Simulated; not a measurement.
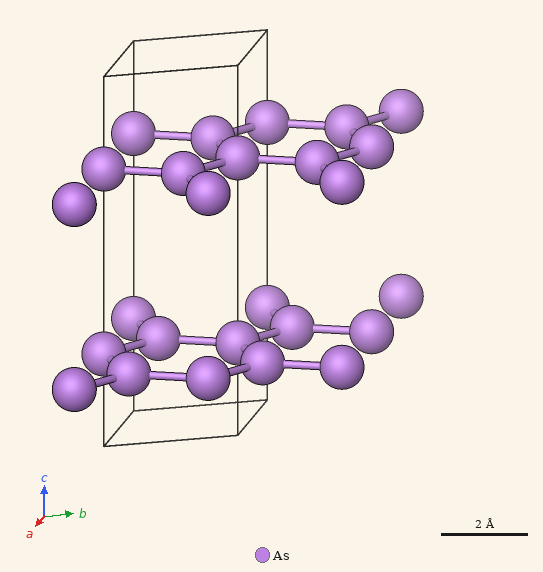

Crystalline As (built on the graphite_194 type) (coarse preliminary run), before the relaxation. Style: ball-and-stick. Shown: the cell of the calculation, repeated 2 × 2 × 1 with one cell outlined, slightly off an axis.

Case: graphite type (P6_3/mmc, No. 194).

Theory: DFT r2SCAN, scalar-relativistic, plane waves, PAW.

Input
```yaml
crystal:
  lattice:
    - [3.305890384, 0.0, 0.0]
    - [-1.652945192, 2.8629850546, 0.0]
    - [0.0, 0.0, 9.0038477937]
  atoms:
    - { symbol: As, position: [0.0, 0.0, 0.25] }
    - { symbol: As, position: [0.0, 0.0, 0.75] }
    - { symbol: As, position: [0.3333333333, 0.6666666667, 0.75] }
    - { symbol: As, position: [0.6666666667, 0.3333333333, 0.25] }
basis:
  ecutwfc: 500
kpoints:
  mp_grid: { grid: [6, 6, 2] }
hamiltonian:
  xc: r2scan
scf:
  occupations: { method: gaussian, width: 0.1 }
  lower_state_search: "off"
output:
  forces: true
  stress: true
  eigenvalues: true
relax:
  adjacent_minimum: "off"
  f_tol: 0.04
  max_steps: 70
  cell: { stress_tol: 0.4 }
```

What does the optimiser find from here?

Answer. Over 15 accepted moves (18 points after the start) the energy falls by 4212 meV per atom. All forces vanish by symmetry, so only the cell relaxes. Pressure: 98.41 GPa at the start and 0.02 GPa at the end. The line search rejected the trial step at point 13 of the run. The SCF was repeated twice at an unchanged geometry on a basis and grid sized afresh for the cell, which shifted the energy by 26.5 meV per atom at most. No atom moves by more than 0.005 Å relative to the cell. The volume changes by +13.1 %, with a = b 3.306 → 4.376 Å (+32.4 %), c 9.004 → 5.812 Å (−35.5 %). Among the contacts that change: As1–As2 4.502 → 2.906 Å, As1–As1 3.306 → 4.376 Å, As1–As4 1.909 → 2.527 Å. The space group stays P6_3/mmc (No. 194).

The structure at the end:

```
CELL_PARAMETERS angstrom
4.37609 0.00000 0.00000
-2.18804 3.78980 0.00000
0.00000 0.00000 5.81166
ATOMIC_POSITIONS crystal
As 0.00000 0.00000 0.25000
As 0.00000 0.00000 0.75000
As 0.33333 0.66667 0.75000
As 0.66667 0.33333 0.25000
```

After the run, drawn alike:

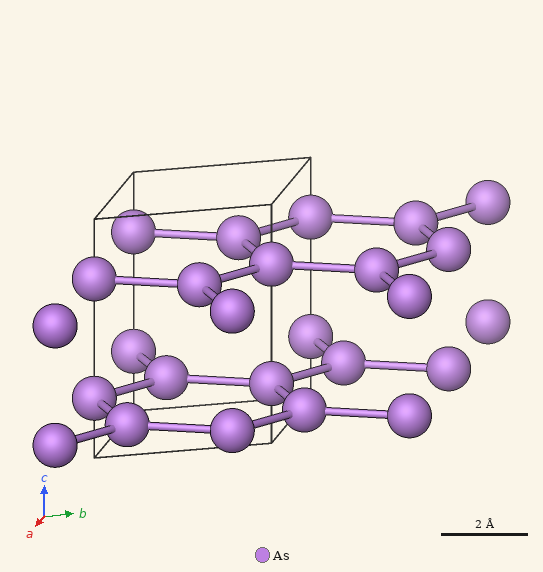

Cost: the r2SCAN cell relaxation behind this (4 atoms in its input) took 2.8 min (wall time) on one thread (processor not recorded). The program was a development build.
